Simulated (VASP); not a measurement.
## How uniaxial stress along [111] changes GaP (F-43m)

Wanted: the response of GaP to uniaxial stress along [111], as a table, with a fit that predicts a row left out.

Program: VASP 6.6.1. Level of theory: LDA; plane waves and PAW (Ga_d, P), in the first sound run; inputs show where later runs differ. Results are calculated unless marked as measured.

## Step 1: The structure

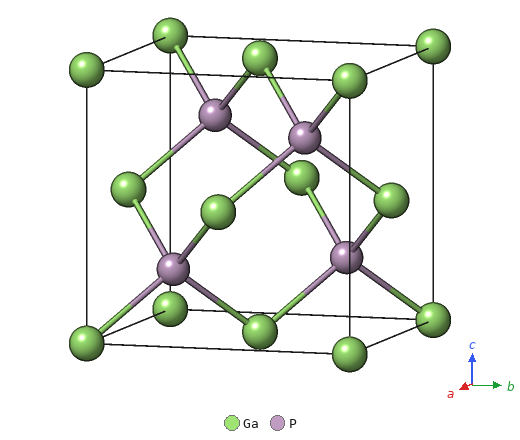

Start, viewed slightly off an axis; gallium green, phosphorus pink. This picture shows the conventional cell, with its axes. Bonds to atoms that aren't drawn are left out. Some periodic images of atoms are drawn too.

## Step 2: Relax the crystal, LDA

The series starts from the cell that this level prefers, so that zero strain is near zero stress.

This step took 2 runs in a row; the last is shown.

Level: LDA; plane waves and PAW (Ga_d, P).

INCAR

```
SYSTEM = GaP
PREC = Accurate
ENCUT = 450
EDIFF = 1E-07
NELM = 120
ISMEAR = 0
SIGMA = 0.02
LREAL = .FALSE.
ALGO = Normal
GGA = CA
NBANDS = 15
LASPH = .TRUE.
LORBIT = 11
LWAVE = .FALSE.
LCHARG = .FALSE.
KPAR = 12
IBRION = 2
NSW = 40
ISIF = 3
EDIFFG = -0.005
POTIM = 0.4
```

POSCAR

```
GaP
1.0
    0.0000000000      2.6961434037      2.6961434037
    2.6961434037      0.0000000000      2.6961434037
    2.6961434037      2.6961434037      0.0000000000
Ga P
1 1
Direct
    0.0000000000      0.0000000000      0.0000000000
    0.2500000000      0.2500000000      0.2500000000
```

KPOINTS

```
Automatic mesh
0
Gamma
10 10 10
0 0 0
```

PAW data sets: Ga_d and P (LDA family, release 64).

Command:

```bash
$ mpirun -np 12 vasp_std
```

The log of the run:

```text
[banner, memory and clock lines left out]
running   12 mpi-ranks, on    1 nodes
[...]
|                                                                             |
|           W    W    AA    RRRRR   N    N  II  N    N   GGGG   !!!           |
|           W    W   A  A   R    R  NN   N  II  NN   N  G    G  !!!           |
|           W    W  A    A  R    R  N N  N  II  N N  N  G       !!!           |
|           W WW W  AAAAAA  RRRRR   N  N N  II  N  N N  G  GGG   !            |
|           WW  WW  A    A  R   R   N   NN  II  N   NN  G    G                |
|           W    W  A    A  R    R  N    N  II  N    N   GGGG   !!!           |
|                                                                             |
|     For optimal performance we recommend to set                             |
|       NCORE = 2 up to number-of-cores-per-socket                            |
|     NCORE specifies how many cores store one orbital (NPAR=cpu/NCORE).      |
|     This setting can greatly improve the performance of VASP for DFT.       |
[...]
|     Unfortunately you need to use the default for GW and RPA                |
|     calculations (for HF NCORE is supported but not extensively tested      |
|     yet).                                                                   |
|                                                                             |

 LDA part: xc-table for (Slater(with rela. corr.)+CA(PZ))
 , standard interpolation
 POSCAR, INCAR and KPOINTS ok, starting setup
[...]
entering main loop
       N       E                     dE             d eps       ncg     rms          rms(c)
DAV:   1     0.786215806443E+02    0.78622E+02   -0.84974E+03  1418   0.160E+03
DAV:   2    -0.460074842235E+01   -0.83222E+02   -0.79840E+02  1592   0.311E+02
DAV:   3    -0.106835581124E+02   -0.60828E+01   -0.60583E+01  1809   0.682E+01
DAV:   4    -0.107835864633E+02   -0.10003E+00   -0.10000E+00  1678   0.948E+00
[...]
DAV:  11    -0.104526466005E+02   -0.60949E-05   -0.89448E-06  1772   0.444E-02    0.752E-03
DAV:  12    -0.104526463943E+02    0.20619E-06   -0.51934E-07  1747   0.794E-03    0.506E-03
DAV:  13    -0.104526463695E+02    0.24794E-07   -0.21151E-07  1633   0.470E-03
   1 F= -.10452646E+02 E0= -.10452646E+02  d E =-.104526E+02
[...]
reached required accuracy - stopping structural energy minimisation
```

The job ended after 2.2 s (12 MPI ranks of Intel Xeon 6975P-C (Granite Rapids), shared host; peak memory 1.8 GiB; 20 s of CPU time).

Lines that name or quote the potential files are left out of all logs, and their timing lines are given in words.

From OUTCAR (step 2):

```text
  Total       -0.0013630     -0.0013630     -0.0013630      0.0000000      0.0000000      0.0000000
  in kB       -0.0557117     -0.0557117     -0.0557117      0.0000000      0.0000000      0.0000000
  external PRESSURE =      -0.0557117 kB  Pullay stress =       0.0000000 kB

 POSITION                                       TOTAL-FORCE (eV/Angst)
 -----------------------------------------------------------------------------------
      0.00000      0.00000      0.00000        -0.000000     -0.000000     -0.000000
      1.34807      1.34807      1.34807         0.000000      0.000000      0.000000
 -----------------------------------------------------------------------------------
    total drift:                                0.000000      0.000000      0.000000

  FREE ENERGIE OF THE ION-ELECTRON SYSTEM (eV)
  ---------------------------------------------------
  free  energy   TOTEN  =       -10.4526463695 eV

  energy  without entropy=      -10.4526463695  energy(sigma->0) =      -10.45264637

 reached required accuracy - stopping structural energy minimisation

[... 3 further parts left out ...]
[key lines of the parts left out:]
E-fermi :   4.9467
```

Read from the output:

* energy(sigma→0) of the program: -10.4526 eV
* stress, compression positive: -0.01 along [111], -0.01 across it (mean), GPa
* volume: 39.198 Å³
* ionic steps: 1

## Step 3: Strain across the axis, LDA

One member in full: the axis is strained by -2 %, and the two directions across it are strained alike until their mean stress is under 0.012 GPa or five steps are spent.

This step took 3 runs, each at a new trial strain with the atoms of the one before; the last is shown.

Level: LDA; plane waves and PAW (Ga_d, P); cell typed or built by script.

INCAR: that of step 2 with these lines changed.

```diff
@@ -15,7 +15,7 @@
 LCHARG = .FALSE.
-KPAR = 12
-IBRION = 2
-NSW = 40
-ISIF = 3
-EDIFFG = -0.005
-POTIM = 0.4
+KPAR = 3
+IBRION = 1
+NSW = 25
+ISIF = 2
+EDIFFG = -0.004
+POTIM = 0.3
```

POSCAR

```
GaP
1.0
   -0.0429028730      2.6636719720      2.6636719720
    2.6636719720     -0.0429028730      2.6636719720
    2.6636719720      2.6636719720     -0.0429028730
Ga P
1 1
Direct
    0.9987631877      0.9987631877      0.9987631877
    0.2512368123      0.2512368123      0.2512368123
```

KPOINTS is that of step 2.

Command:

```bash
$ mpirun -np 3 vasp_std
```

The log of the run:

```text
[banner, memory and clock lines left out]
running    3 mpi-ranks, on    1 nodes
[...]
LDA part: xc-table for (Slater(with rela. corr.)+CA(PZ))
 , standard interpolation
 POSCAR, INCAR and KPOINTS ok, starting setup
[...]
entering main loop
       N       E                     dE             d eps       ncg     rms          rms(c)
DAV:   1     0.746919831937E+02    0.74692E+02   -0.85263E+03  3624   0.162E+03
DAV:   2    -0.509914073706E+01   -0.79791E+02   -0.76237E+02  3921   0.297E+02
DAV:   3    -0.106931463610E+02   -0.55940E+01   -0.55699E+01  4362   0.653E+01
DAV:   4    -0.107823574633E+02   -0.89211E-01   -0.89182E-01  4235   0.897E+00
[...]
DAV:  11    -0.104440072148E+02   -0.60159E-05   -0.93953E-06  4493   0.439E-02    0.801E-03
DAV:  12    -0.104440069786E+02    0.23619E-06   -0.66540E-07  4296   0.879E-03    0.460E-03
DAV:  13    -0.104440069785E+02    0.47748E-10   -0.13489E-07  3286   0.348E-03
   1 F= -.10444007E+02 E0= -.10444007E+02  d E =-.104440E+02
 BRION: g(F)=  0.366E-07 g(S)=  0.000E+00
 reached required accuracy - stopping structural energy minimisation
```

Wall time 9 s (3 MPI ranks); peak memory 0.5 GiB.

OUTCAR, selected parts (step 3):

```text
  Total        0.2773790      0.2773790      0.2773790      0.2750620      0.2750620      0.2750620
  in kB       11.4800816     11.4800816     11.4800816     11.3841884     11.3841884     11.3841884
  external PRESSURE =      11.4800816 kB  Pullay stress =       0.0000000 kB

 POSITION                                       TOTAL-FORCE (eV/Angst)
 -----------------------------------------------------------------------------------
      5.27791      5.27791      5.27791        -0.000459     -0.000459     -0.000459
      1.32765      1.32765      1.32765         0.000459      0.000459      0.000459
 -----------------------------------------------------------------------------------
    total drift:                               -0.000156     -0.000156     -0.000156

  FREE ENERGIE OF THE ION-ELECTRON SYSTEM (eV)
  ---------------------------------------------------
  free  energy   TOTEN  =       -10.4440069785 eV

  energy  without entropy=      -10.4440069785  energy(sigma->0) =      -10.44400698

[... 1 part as in an earlier step ...]

[... 3 further parts left out ...]
[key lines of the parts left out:]
E-fermi :   5.2034
```

This run gave:

| Quantity | Value |
| --- | --- |
| energy(sigma→0) of the program | -10.4440 eV |
| stress, compression positive | 3.42 along [111], 0.01 across it (mean), GPa |
| ionic steps | 1 |

## Step 4: Band edges, TB-mBJ with spin-orbit coupling

Short lines in KPOINTS_OPT sample the zone centre along and across the axis, for masses, and the other valleys.

Level: TB-mBJ, spin-orbit coupling; plane waves and PAW (Ga_d, P); cell typed or built by script.

INCAR

```
SYSTEM = GaP
PREC = Accurate
ENCUT = 450
EDIFF = 1E-06
NELM = 150
ISMEAR = 0
SIGMA = 0.02
LREAL = .FALSE.
ALGO = Normal
METAGGA = MBJ
LASPH = .TRUE.
LNONCOLLINEAR = .TRUE.
MAGMOM = 0 0 0 0 0 0
NBANDS = 28
GGA_COMPAT = .FALSE.
LSORBIT = .TRUE.
LWAVE = .FALSE.
LCHARG = .FALSE.
KPAR = 3
```

POSCAR is that of step 3.

KPOINTS

```
Automatic mesh
0
Gamma
8 8 8
0 0 0
```

KPOINTS_OPT

```
Line mode
6
Line-mode
Reciprocal
  0.00000000   0.00000000   0.00000000
  0.02427888   0.02427888   0.02427888

  0.00000000   0.00000000   0.00000000
 -0.01522983   0.01522983   0.00000000

  0.31000000   0.31000000   0.00000000
  0.50000000   0.50000000   0.00000000

  0.00000000   0.31000000   0.31000000
  0.00000000   0.50000000   0.50000000

  0.45000000   0.45000000   0.45000000
  0.50000000   0.50000000   0.50000000

  0.45000000   0.00000000   0.00000000
  0.50000000   0.00000000   0.00000000

  0.42500000   0.42500000   0.00000000
  0.42465859   0.44619683   0.02119683

  0.50000000   0.50000000   0.50000000
  0.48477017   0.51522983   0.50000000
```

Command:

```bash
$ mpirun -np 3 vasp_ncl
```

The log of the run:

```text
[banner, memory and clock lines left out]
running    3 mpi-ranks, on    1 nodes
[...]
|                                                                             |
|               ----> ADVICE to this user running VASP <----                  |
|                                                                             |
|     You enforced a specific xc type in the INCAR file but a different       |
|     [... a line on the potential file left out ...]
|     I HOPE YOU KNOW WHAT YOU ARE DOING!                                     |
|                                                                             |

 LDA part: xc-table for (None), standard interpolation
 POSCAR, INCAR and KPOINTS ok, starting setup
[...]
entering main loop
       N       E                     dE             d eps       ncg     rms          rms(c)
DAV:   1     0.942583498183E+02    0.94258E+02   -0.78281E+03  7168   0.174E+03
DAV:   2    -0.161901529214E+02   -0.11045E+03   -0.10488E+03  7196   0.397E+02
DAV:   3    -0.293959226663E+02   -0.13206E+02   -0.13012E+02  7980   0.109E+02
DAV:   4    -0.297867853272E+02   -0.39086E+00   -0.38976E+00  8188   0.195E+01
[...]
DAV:  34    -0.282092150525E+02    0.31893E-05   -0.19015E-11  3516   0.402E-05    0.161E-05
DAV:  35    -0.282092120443E+02    0.30081E-05   -0.10634E-11  3500   0.332E-05    0.153E-06
DAV:  36    -0.282092114069E+02    0.63739E-06   -0.44520E-12  3516   0.221E-05
   1 F= -.28209211E+02 E0= -.28209211E+02  d E =-.100773E-33  mag=    -0.0000     0.0000    -0.0000
 Start KPOINTS_OPT (optional k-point list driver)
k-point batch [1-48\48]
       N       E                     dE             ncg
DAV:   1     0.204205247568E+04   -0.17012E+05     2876
DAV:   2    -0.344725885984E+04   -0.54893E+04     2804
DAV:   3    -0.415744542030E+04   -0.71019E+03     3288
DAV:   4    -0.417942867078E+04   -0.21983E+02     3160
DAV:   5    -0.417991913607E+04   -0.49047E+00     3436
DAV:   6    -0.417994178751E+04   -0.22651E-01     3952
DAV:   7    -0.417994223698E+04   -0.44947E-03     3480
DAV:   8    -0.417994224117E+04   -0.41896E-05     2580
DAV:   9    -0.417994224149E+04   -0.32025E-06     2224
```

The job ended after 3 min (3 MPI ranks; peak memory 1.3 GiB).

Parts of OUTCAR (step 4):

```text
  LATTYP: Found a trigonal (rhomboedric) cell.
 ALAT       =     3.7672453338
 COS(alpha) =     0.4838305759

 Subroutine GETGRP returns: Found  6 space group operations
 (whereof  6 operations were pure point group operations)

The static configuration has the point symmetry C_3v.

 Found    120 irreducible k-points:

   k-points           NKPTS =    120   k-points in BZ     NKDIM =    120   number of bands    NBANDS=     28

   dimension x,y,z NGX =    28 NGY =   28 NGZ =   28
   dimension x,y,z NGXF=    56 NGYF=   56 NGZF=   56

   ENCUT  =  450.0 eV  33.07 Ry    5.75 a.u.   6.52  6.52  6.52*2*pi/ulx,y,z

   NELECT =      18.0000    total number of electrons

 E-fermi :   5.3791

 k-point     1 :       0.0000    0.0000    0.0000
  band No.  band energies     occupation
    ...
     14       4.9703      1.00000
     15       5.0287      1.00000
     16       5.0287      1.00000
     17       5.2147      1.00000
     18       5.2147      1.00000
     19       8.3419      0.00000
     20       8.3419      0.00000
     21       9.5071      0.00000
     22       9.5071      0.00000
     23       9.6326      0.00000
    ...

 k-point     2 :       0.1250    0.0000    0.0000
  band No.  band energies     occupation
    ...
     14       3.5926      1.00000
     15       4.7900      1.00000
     16       4.7913      1.00000
     17       4.9707      1.00000
     18       4.9736      1.00000
     19       8.7505      0.00000
     20       8.7544      0.00000
     21       9.9081      0.00000
     22       9.9204      0.00000
     23      10.1171      0.00000
    ...

  Total      -93.2866905    -93.2866905    -93.2866905      0.3140575      0.3140575      0.3140575
  in kB    -3860.9228801  -3860.9228801  -3860.9228801     12.9981204     12.9981204     12.9981204
  external PRESSURE =   -3860.9228801 kB  Pullay stress =       0.0000000 kB

 POSITION                                       TOTAL-FORCE (eV/Angst)
 -----------------------------------------------------------------------------------
      5.27791      5.27791      5.27791         0.190241      0.190241      0.190241
      1.32765      1.32765      1.32765        -0.190241     -0.190241     -0.190241
 -----------------------------------------------------------------------------------
    total drift:                                0.168604      0.168604      0.168604

  FREE ENERGIE OF THE ION-ELECTRON SYSTEM (eV)
  ---------------------------------------------------
  free  energy   TOTEN  =       -28.2092114069 eV

  energy  without entropy=      -28.2092114069  energy(sigma->0) =      -28.20921141

 Spin-Orbit-Coupling matrix elements
 Ion:    1  E_soc:     -0.0113333
 Ion:    2  E_soc:     -0.0009373

[... 1 part as in an earlier step ...]

[... 7 further parts left out ...]
```

## Step 5: Band edges, r2SCAN with spin-orbit coupling

Short lines in KPOINTS_OPT sample the zone centre along and across the axis, for masses, and the other valleys.

Level: r2SCAN, spin-orbit coupling; plane waves and PAW (Ga_d, P); cell typed or built by script.

INCAR: that of step 4 with these lines changed.

```diff
@@ -4,3 +4,3 @@
 EDIFF = 1E-06
-NELM = 150
+NELM = 100
 ISMEAR = 0
@@ -9,3 +9,3 @@
 ALGO = Normal
-METAGGA = MBJ
+METAGGA = R2SCAN
 LASPH = .TRUE.
```

POSCAR is that of step 4.

KPOINTS is that of step 4.

KPOINTS_OPT is that of step 4.

Command:

```bash
$ mpirun -np 3 vasp_ncl
```

The log of the run:

```text
[banner, memory and clock lines left out]
running    3 mpi-ranks, on    1 nodes
[...]
[... a notice as in an earlier step ...]

 LDA part: xc-table for (None), standard interpolation
 POSCAR, INCAR and KPOINTS ok, starting setup
[...]
entering main loop
       N       E                     dE             d eps       ncg     rms          rms(c)
DAV:   1    -0.504905337061E+02   -0.50491E+02   -0.81387E+03  7152   0.182E+03
DAV:   2    -0.167339097673E+03   -0.11685E+03   -0.11113E+03  7212   0.426E+02
DAV:   3    -0.181856158584E+03   -0.14517E+02   -0.14311E+02  8052   0.116E+02
DAV:   4    -0.182312603854E+03   -0.45645E+00   -0.45504E+00  8088   0.217E+01
[...]
DAV:  11    -0.180069125237E+03    0.20117E-04   -0.13061E-05  9420   0.377E-02    0.196E-02
DAV:  12    -0.180069126458E+03   -0.12214E-05   -0.16082E-05  7216   0.434E-02    0.535E-03
DAV:  13    -0.180069127452E+03   -0.99399E-06   -0.98043E-07  5980   0.181E-02
   1 F= -.18006913E+03 E0= -.18006913E+03  d E =-.122348E-32  mag=     0.0000     0.0000    -0.0000
 Start KPOINTS_OPT (optional k-point list driver)
k-point batch [1-48\48]
       N       E                     dE             ncg
DAV:   1     0.182573767376E+04   -0.17228E+05     2888
DAV:   2    -0.378619895790E+04   -0.56119E+04     2808
DAV:   3    -0.452365341988E+04   -0.73745E+03     3288
DAV:   4    -0.454777469235E+04   -0.24121E+02     3180
DAV:   5    -0.454840941568E+04   -0.63472E+00     3552
DAV:   6    -0.454843890387E+04   -0.29488E-01     3872
DAV:   7    -0.454843918980E+04   -0.28593E-03     3628
DAV:   8    -0.454843919536E+04   -0.55610E-05     2824
DAV:   9    -0.454843919573E+04   -0.36747E-06     2272
```

It took 4.4 min on 3 MPI ranks; peak memory 1.3 GiB; 13 min of CPU time.

Parts of OUTCAR (step 5):

```text
  Total        0.9754905      0.9754905      0.9754905      0.2989513      0.2989513      0.2989513
  in kB       40.3733236     40.3733236     40.3733236     12.3729090     12.3729090     12.3729090
  external PRESSURE =      40.3733236 kB  Pullay stress =       0.0000000 kB

 POSITION                                       TOTAL-FORCE (eV/Angst)
 -----------------------------------------------------------------------------------
      5.27791      5.27791      5.27791        -0.001480     -0.001480     -0.001480
      1.32765      1.32765      1.32765         0.001480      0.001480      0.001480
 -----------------------------------------------------------------------------------
    total drift:                                0.002053      0.002053      0.002053

  FREE ENERGIE OF THE ION-ELECTRON SYSTEM (eV)
  ---------------------------------------------------
  free  energy   TOTEN  =      -180.0691274524 eV

  energy  without entropy=     -180.0691274524  energy(sigma->0) =     -180.06912745

[... 2 parts as in an earlier step ...]

[... 1 further part left out ...]
[key lines of the parts left out:]
E-fermi :   5.3171
```

Read from the output:

* energy(sigma→0) of the program: -180.0691 eV
* stress, compression positive: 6.51 along [111], 2.80 across it (mean), GPa

The run ends at a pressure of 4.04 GPa, with forces up to 0.0026 eV/Å.

(Part 1 of 2 ends here.)

[Lines on the potential files, build, host, timing and source positions are cut from VASP's logs without a mark.]

[Logs are printed without paths, hosts, clocks, repeated set-up lines and the standing remarks that a program may print on its own settings, such as how far it seeks lower states.]

[Hosts, paths, dates, database ids (printed as entryN), source tags and the programs' standing remarks are cut or masked in the printed files.]

[In band tables of VASP the shares of atoms and orbitals are scaled to a sum of 1 inside the atoms' spheres.]
